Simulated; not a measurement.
# Calculations on SiH4O and related structures

## 1. Relaxation

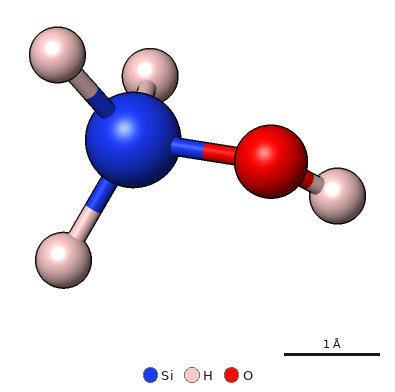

This is the input geometry for a relaxation of SiH4O. A ball-and-stick model, seen from a free direction.

It is one of the separated products of a reaction.

Method: RKS PBE0-D4/def2-TZVP.

Input file:
```yaml
crystal:
  periodic: [false, false, false]
  atoms:
    - {symbol: Si, position_ang: [-0.464365, 0.662012, -0.514792]}
    - {symbol: H, position_ang: [-0.366992, 1.657374, -1.604329]}
    - {symbol: H, position_ang: [-1.846671, 0.617776, 0.027910]}
    - {symbol: O, position_ang: [0.660204, 1.049094, 0.611380]}
    - {symbol: H, position_ang: [-0.186153, -0.699690, -1.091486]}
    - {symbol: H, position_ang: [0.873171, 0.366480, 1.253889]}
basis:
  gaussian: {orbitals: def2-TZVP}
hamiltonian: {xc: pbe0, dispersion: d4}
relax: {f_tol: 0.005, max_steps: 200}
```

Q: What does the optimiser find from here?

A: H6 moves most after the best rigid fit: 0.12 Å. Largest moves by element: H 0.12 Å, O 0.08 Å, Si 0.05 Å. Among the contacts that change: Si1–H5 1.505 → 1.489 Å, Si1–O4 1.638 → 1.648 Å. Over 6 accepted moves (7 points after the start) the energy falls by 1.26 kJ/mol. Largest force component: 0.53 eV/Å at the start, 0.0046 eV/Å at the end. The line search rejected the trial step at point 4 of the run, counted from 0. The run took of the order of 11 core-seconds on a shared host.

Final geometry:

```xyz
6

Si   -0.4506    0.6275   -0.5416
H    -0.3770    1.6762   -1.5840
H    -1.8100    0.6125    0.0658
O     0.7071    1.0104    0.5669
H    -0.2078   -0.7092   -1.1509
H     0.8075    0.4357    1.3263
```

The end point in the same view:

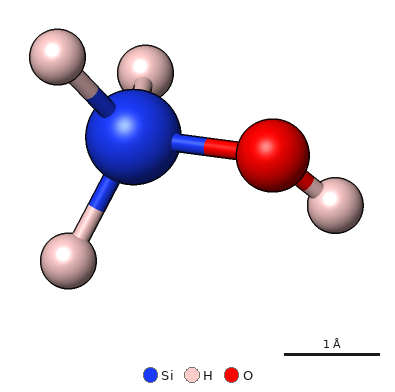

## 2. Relaxation

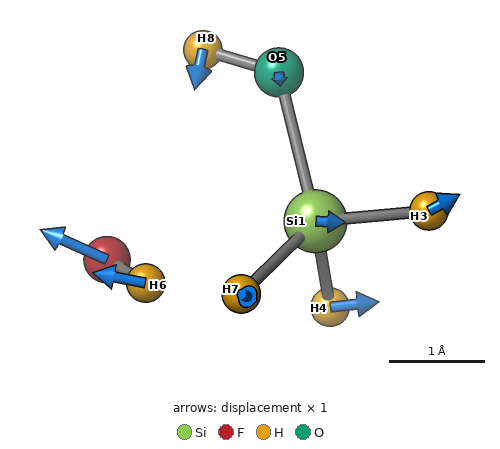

A relaxation of SiH5OF (started from a transition state, displaced along its imaginary mode). The starting structure is drawn; blue arrows show the displacements, at their true length. The two geometries are superimposed by the best rigid fit.

Style: ball-and-stick. Shown at a tilt.

Method: RKS PBE0-D4/def2-TZVP.

The input:
```yaml
crystal:
  periodic: [false, false, false]
  atoms:
    - {symbol: Si, position_ang: [-0.328464, 0.412949, -0.351259]}
    - {symbol: F, position_ang: [0.236203, -1.478539, 0.749821]}
    - {symbol: H, position_ang: [-0.418475, 1.290369, -1.470318]}
    - {symbol: H, position_ang: [-1.658749, 0.144443, 0.286977]}
    - {symbol: O, position_ang: [0.785885, 1.137448, 0.630948]}
    - {symbol: H, position_ang: [0.225910, -1.417340, -0.088539]}
    - {symbol: H, position_ang: [0.067493, -0.824955, -1.205395]}
    - {symbol: H, position_ang: [1.090298, 0.735624, 1.447763]}
basis:
  gaussian: {orbitals: def2-TZVP}
hamiltonian: {xc: pbe0, dispersion: d4}
relax: {f_tol: 0.005, max_steps: 200}
```

Q: Atoms of which element are displaced furthest, and by how much?

A: Fluorine: up to 0.79 Å, against 0.58 Å for hydrogen.

Q: What happened in the run?

A: The energy falls by 114.0 kJ/mol in 20 accepted moves (24 points after the start). The largest force component goes from 9.2 to 0.0011 eV/Å. The line search rejected the trial steps at points 6, 9, 15, 17 of the run, counted from 0. The largest move after the best rigid fit is that of F2, 0.79 Å. Largest moves by element: F 0.79 Å, H 0.58 Å, Si 0.33 Å, O 0.16 Å. Among the contacts that change: Si1–F2 2.260 → 3.248 Å, Si1–H6 1.930 → 2.752 Å, F2–H6 0.841 → 0.928 Å, Si1–H3 1.425 → 1.479 Å. Among the angles between lasting bonds that change: H3–Si1–H7 94.3° → 108.3°, O5–Si1–H7 120.2° → 110.5°, Si1–O5–H8 122.4° → 116.3°. The run took of the order of 80 core-seconds on a shared host.

## 3. Reaction

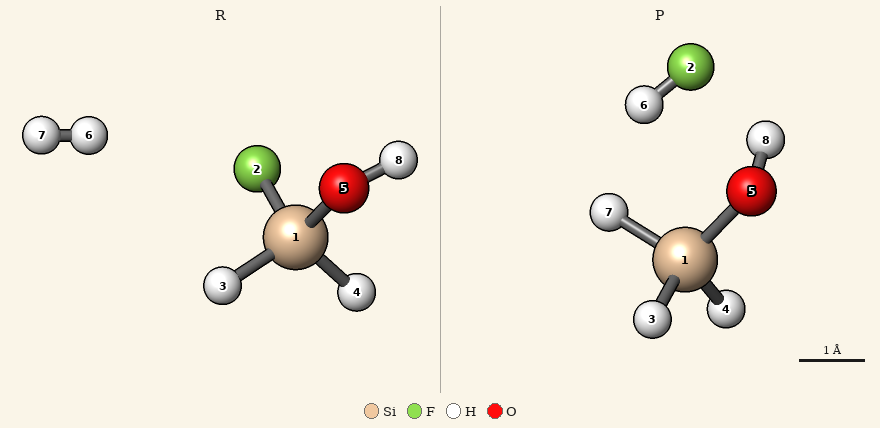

Reactant (R) and product (P) of one elementary step of SiH5OF. A ball-and-stick model, seen at a tilt.

Stationary points at PBE0-D4/def2-TZVP, single-point energies with CCSD(T)/CBS (def2-TZVPP where no basis is named). The energies are electronic, without zero-point or thermal terms, and both ends are the minima reached downhill from the saddle, with any fragments still in contact. CCSD(T)/CBS stands for a frozen-core estimate: MP2 correlation extrapolated from def2-TZVPP and def2-QZVPP, CCSD(T) minus MP2 from the smaller set.

R:
```xyz
8

Si   -0.4623    0.6781    0.3732
F    -0.2754   -0.8994    0.5442
H    -0.5020    0.9820   -1.0685
H    -1.7136    1.0176    1.0904
O     0.8178    1.4836    0.9788
H     0.4981   -2.2834   -1.5803
H     0.6980   -2.5002   -2.2663
H     0.9394    1.5216    1.9283
```

P:
```xyz
8

Si   -0.4932    0.6519   -0.5008
F     0.8712   -1.8403    1.0740
H    -0.4463    1.6555   -1.5860
H    -1.8618    0.5668    0.0710
O     0.6443    1.0634    0.6036
H     0.5867   -1.7822    0.1925
H    -0.1904   -0.6985   -1.0915
H     0.8895    0.3833    1.2372
```

**What is the transition state like, and how high is the barrier?**

Counted by bonded pieces, R holds H₂ + SiH₃OF and P holds HF + SiH₄O. From R over the saddle to P, bonds form: Si1–H7 (4.29 → 1.70 → 1.50 Å), F2–H6 (2.65 → 1.21 → 0.93 Å). Bonds break: Si1–F2 (1.60 → 1.99 → 3.25 Å), H6–H7 (0.75 → 0.97 → 1.85 Å). The saddle has one imaginary mode, 1045i cm⁻¹. With CCSD(T)/CBS the barrier is 254.1 kJ/mol from R and 129.6 kJ/mol from P, and P lies 124.5 kJ/mol above R.

Saddle geometry:

```xyz
8

Si   -0.3125    0.3404   -0.1943
F     0.1816   -1.2912    0.8249
H    -0.3875    1.1780   -1.4200
H    -1.6909    0.1501    0.2952
O     0.8015    1.1750    0.6561
H     0.2071   -1.3669   -0.3837
H     0.0959   -0.9349   -1.2394
H     1.1049    0.7496    1.4612
```

The saddle point in the same view, with dashed sticks for the bonds that form or break:

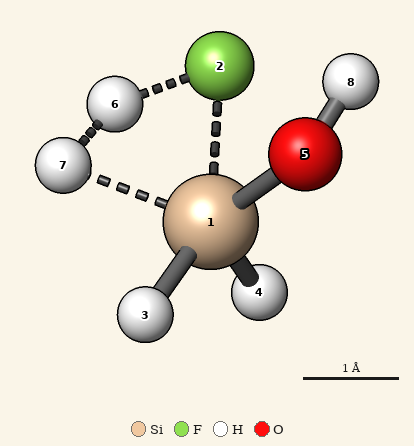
